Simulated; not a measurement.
## Nudged elastic band, with input and output: CH₈GeS (part 2 of 2)

The same run, continued: CH₈GeS; RKS PBE0-D4/def2-mTZVP. It belongs to a series of runs on one base structure; here: band between the two ends.

Geometry of the input (Å):
```
Ge -0.3273  0.1605  0.2313
C  -0.0257  0.5523  2.1190
H  -0.9690  0.7674  2.6235
H  0.4413  -0.3059  2.6028
H  0.6289  1.4176  2.2332
H  1.0013  -0.1572  -0.4857
H  -0.9814  1.3577  -0.4867
H  -1.2585  -1.0583  0.0642
S  1.2709  -3.2440  1.6188
H  1.7279  -2.7549  0.4446
H  0.0270  -3.4317  1.1254
```

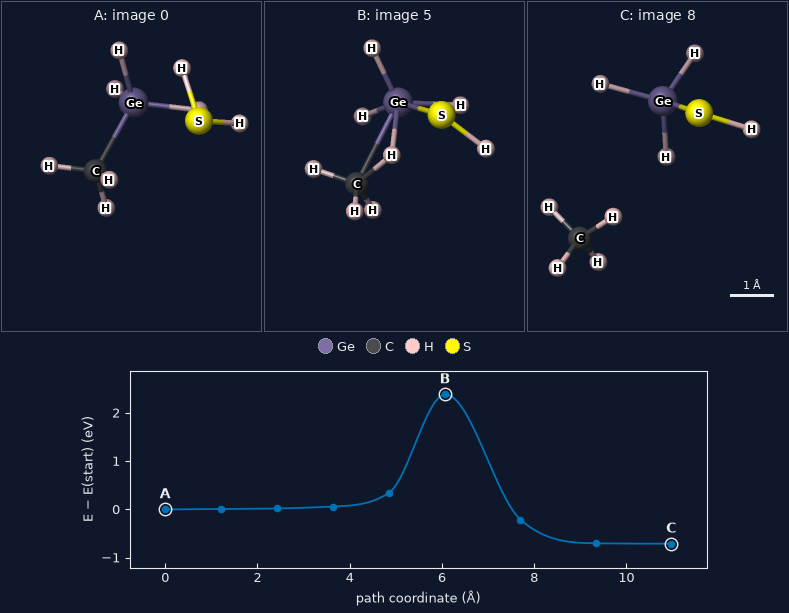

*Images of the last band (counted from 0; ball-and-stick, seen at a tilt) above the energy along the path; the line is a cubic interpolation that uses the forces.*

The highest image is number 5, 2.380 eV above the start and 3.092 eV above the end (the climbing image); the end lies 0.712 eV below the start. The path is 10.97 Å long. The band converged in 20 iterations.

```
Total energy: -68506.39710158 eV, -2517.5636581794 hartree
Atom 0 at    -0.051237    -0.269487    -0.018028 Å, force     0.013367     0.002473     0.035674 eV/Å
Atom 1 at     0.037642    -0.025366     2.229710 Å, force    -0.021245     0.033189    -0.036896 eV/Å
Atom 2 at    -1.043797    -0.002891     2.354784 Å, force     0.002058     0.002914     0.013891 eV/Å
Atom 3 at     0.460430    -0.503782     3.120980 Å, force    -0.002552    -0.012152     0.021036 eV/Å
Atom 4 at     0.455698     0.978819     2.177059 Å, force    -0.000231    -0.008218     0.004168 eV/Å
Atom 5 at     1.250903     0.092255    -0.731175 Å, force     0.007778     0.002182    -0.002676 eV/Å
Atom 6 at    -0.876661     1.052943     0.086622 Å, force    -0.002700     0.010583    -0.002950 eV/Å
Atom 7 at    -1.025240    -1.301982    -0.588535 Å, force    -0.016041    -0.016726    -0.001948 eV/Å
Atom 8 at     1.390351    -2.442772     0.794165 Å, force     0.008874    -0.004087     0.001330 eV/Å
Atom 9 at     0.324913    -3.243187     1.030974 Å, force    -0.001753    -0.001662    -0.000917 eV/Å
Atom 10 at     0.612298    -1.030948     1.633840 Å, force     0.012444    -0.008495    -0.030713 eV/Å
Dipole moment:    -0.516273     0.525778     0.179251 e Å
this run last wrote the band of iteration 20 to [file]
```

The last band as extended XYZ (Å, eV, eV/Å)
```
11
Properties=species:S:1:pos:R:3:forces:R:3 image=0 energy=-68508.77727
Ge   -0.3273    0.1605    0.2313   -0.0102   0.0107  -0.0011
C    -0.0257    0.5523    2.1190   -0.0022  -0.0028   0.0016
H    -0.9690    0.7674    2.6235    0.0062  -0.0015  -0.0051
H     0.4413   -0.3059    2.6028    0.0013   0.0034   0.0037
H     0.6289    1.4176    2.2332   -0.0006  -0.0046  -0.0005
H     1.0013   -0.1572   -0.4857   -0.0018  -0.0030   0.0029
H    -0.9814    1.3577   -0.4867    0.0020   0.0005  -0.0019
H    -1.2585   -1.0583    0.0642    0.0045  -0.0029   0.0009
S     1.2709   -3.2440    1.6188   -0.0098   0.0070  -0.0294
H     1.7279   -2.7549    0.4446   -0.0089  -0.0101   0.0235
H     0.0270   -3.4317    1.1254    0.0194   0.0034   0.0054
11
Properties=species:S:1:pos:R:3:forces:R:3 image=1 energy=-68508.77018
Ge   -0.2358    0.2494    0.1584    0.0061  -0.0022   0.0020
C    -0.0350    0.5352    2.0787   -0.0014   0.0006  -0.0031
H    -1.0097    0.5900    2.5656    0.0009   0.0023   0.0013
H     0.5294   -0.2892    2.5151    0.0006   0.0016   0.0003
H     0.4994    1.4656    2.2748   -0.0003   0.0012   0.0020
H     1.1396    0.1370   -0.5285   -0.0034  -0.0030   0.0016
H    -1.0093    1.4112   -0.4964   -0.0001   0.0028  -0.0018
H    -1.0137   -1.0534   -0.1227   -0.0051  -0.0026   0.0011
S     1.4246   -3.1790    1.5266    0.0068   0.0037  -0.0049
H     1.0665   -3.0023    0.2365    0.0055   0.0007   0.0023
H     0.1794   -3.5608    1.8824   -0.0095  -0.0050  -0.0008
11
Properties=species:S:1:pos:R:3:forces:R:3 image=2 energy=-68508.76001
Ge   -0.2160    0.2837    0.0765   -0.0004  -0.0080   0.0016
C    -0.1081    0.4801    2.0167    0.0001   0.0041  -0.0043
H    -1.1030    0.4683    2.4640   -0.0021  -0.0016   0.0014
H     0.4768   -0.3383    2.4369    0.0014   0.0027   0.0015
H     0.3749    1.4215    2.2820    0.0030   0.0038  -0.0013
H     1.1867    0.2505   -0.5564   -0.0019   0.0002  -0.0012
H    -1.0059    1.4530   -0.5452   -0.0029   0.0049  -0.0023
H    -0.9456   -1.0248   -0.2958   -0.0004   0.0050   0.0013
S     1.5538   -3.1069    1.2712   -0.0089   0.0046  -0.0154
H     0.4341   -3.2197    0.5236    0.0190   0.0030   0.0033
H     0.8875   -3.3637    2.4169   -0.0070  -0.0187   0.0155
11
Properties=species:S:1:pos:R:3:forces:R:3 image=3 energy=-68508.71993
Ge   -0.2525    0.1892    0.1097   -0.0070   0.0083  -0.0062
C    -0.1536    0.3996    2.0530   -0.0022   0.0112   0.0330
H    -1.1540    0.4141    2.4882   -0.0014   0.0094  -0.0033
H     0.4055   -0.4119    2.5203   -0.0022  -0.0001  -0.0265
H     0.3427    1.3364    2.3102   -0.0078   0.0068  -0.0053
H     1.1506    0.1420   -0.5161    0.0005   0.0055   0.0005
H    -1.0261    1.3801   -0.4893   -0.0047   0.0039  -0.0105
H    -1.0062   -1.1043   -0.2568   -0.0025   0.0056   0.0051
S     1.5811   -3.2349    0.9992   -0.0147  -0.0074   0.0085
H     0.2521   -3.4020    0.8237    0.0161  -0.0022  -0.0074
H     1.3957   -2.4048    2.0482    0.0258  -0.0409   0.0119
11
Properties=species:S:1:pos:R:3:forces:R:3 image=4 energy=-68508.43169
Ge   -0.1875    0.0050    0.1291   -0.0812   0.1703   0.0875
C    -0.0770    0.1865    2.1006   -0.0745   0.1045  -0.0672
H    -1.1049    0.2111    2.4636   -0.0483   0.1038   0.0681
H     0.4586   -0.5248    2.7342   -0.0079  -0.0342  -0.2297
H     0.3775    1.1609    2.2801   -0.0683   0.1037   0.0817
H     1.1746    0.0556   -0.5854   -0.0442   0.0124   0.0960
H    -0.9872    1.2649   -0.2315   -0.0826   0.1246  -0.1751
H    -0.9830   -1.2207   -0.3629    0.0401   0.0494   0.1234
S     1.5157   -2.8045    0.9738    0.0953  -0.1771   0.0940
H     0.2929   -3.3701    1.0501    0.0043  -0.0763  -0.0170
H     1.0556   -1.6603    1.5386    0.2674  -0.3810  -0.0617
11
Properties=species:S:1:pos:R:3:forces:R:3 image=5 energy=-68506.39707
Ge   -0.0512   -0.2695   -0.0180    0.0134   0.0025   0.0357
C     0.0376   -0.0254    2.2297   -0.0212   0.0332  -0.0369
H    -1.0438   -0.0029    2.3548    0.0021   0.0029   0.0139
H     0.4604   -0.5038    3.1210   -0.0026  -0.0122   0.0210
H     0.4557    0.9788    2.1771   -0.0002  -0.0082   0.0042
H     1.2509    0.0923   -0.7312    0.0078   0.0022  -0.0027
H    -0.8767    1.0529    0.0866   -0.0027   0.0106  -0.0029
H    -1.0252   -1.3020   -0.5885   -0.0160  -0.0167  -0.0019
S     1.3904   -2.4428    0.7942    0.0089  -0.0041   0.0013
H     0.3249   -3.2432    1.0310   -0.0018  -0.0017  -0.0009
H     0.6123   -1.0309    1.6338    0.0124  -0.0085  -0.0307
11
Properties=species:S:1:pos:R:3:forces:R:3 image=6 energy=-68508.98984
Ge    0.1040   -0.6029   -0.4797    0.0714  -0.2058  -0.2519
C     0.0484   -0.0015    2.6804    0.0466   0.0207   0.2776
H    -1.0322   -0.0100    2.5376    0.0152  -0.0032   0.1193
H     0.3055   -0.2534    3.7025   -0.0798   0.1655   0.3330
H     0.4429    0.9790    2.4136   -0.0084   0.0100   0.1274
H     1.2359    0.0418   -1.2780   -0.0313  -0.0299  -0.3287
H    -0.5598    0.5433    0.3117    0.1657  -0.3124   0.1233
H    -1.0275   -1.2889   -1.2414   -0.0172  -0.0064  -0.3598
S     1.2688   -2.3098    0.4516   -0.0748   0.0926  -0.2084
H     0.2330   -3.0373    0.9346   -0.0374   0.1231  -0.0555
H     0.5162   -0.7567    2.0575   -0.0500   0.1459   0.2236
11
Properties=species:S:1:pos:R:3:forces:R:3 image=7 energy=-68509.48122
Ge    0.1264   -0.7877   -0.8866   -0.0034   0.0019  -0.0124
C     0.0981    0.1708    3.1169    0.0034   0.0100   0.0170
H    -0.9785    0.0795    2.9721    0.0008  -0.0066   0.0008
H     0.3270    0.1038    4.1803    0.0009   0.0040  -0.0008
H     0.4321    1.1354    2.7346    0.0010   0.0013   0.0050
H     1.2761    0.0365   -1.4774   -0.0013   0.0007  -0.0030
H    -0.7036    0.0593    0.0902    0.0002  -0.0071  -0.0051
H    -0.7796   -1.3374   -2.0007    0.0066   0.0004  -0.0010
S     1.1345   -2.4647    0.1847   -0.0050  -0.0034  -0.0004
H    -0.0076   -3.0633    0.5940   -0.0003  -0.0007  -0.0019
H     0.6103   -0.6284    2.5823   -0.0030  -0.0006   0.0018
11
Properties=species:S:1:pos:R:3:forces:R:3 image=8 energy=-68509.48932
Ge    0.0451   -0.8398   -0.7211   -0.0008  -0.0032   0.0005
C     0.1921    0.3014    3.0563   -0.0106  -0.0029  -0.0097
H    -0.8965    0.3669    3.0602    0.0205   0.0009  -0.0011
H     0.5660    0.4261    4.0722   -0.0012  -0.0024  -0.0018
H     0.6006    1.0898    2.4230   -0.0051  -0.0129   0.0066
H     1.0860    0.2802   -0.6134    0.0010  -0.0023   0.0011
H    -1.2407   -0.4655    0.0322   -0.0015   0.0000   0.0009
H    -0.2818   -1.1361   -2.1943    0.0002  -0.0001  -0.0004
S     1.0146   -2.6113    0.2271    0.0022   0.0059   0.0000
H    -0.0472   -3.4355    0.0750   -0.0016  -0.0004  -0.0016
H     0.4972   -0.6726    2.6731   -0.0030   0.0175   0.0054
```

Key numbers

```tsv
quantity	value
outcome	converged
highest image above the start	2.380 eV
highest image above the end	3.092 eV
wall time	5.2 min (CPU time 9.9 min)
peak memory	0.25 GiB
```

Whether the highest image is a saddle point, and of what order, was not checked.

Hardware used: 2 threads of Arm Neoverse V2. The host was shared with other jobs. The program was a development build.
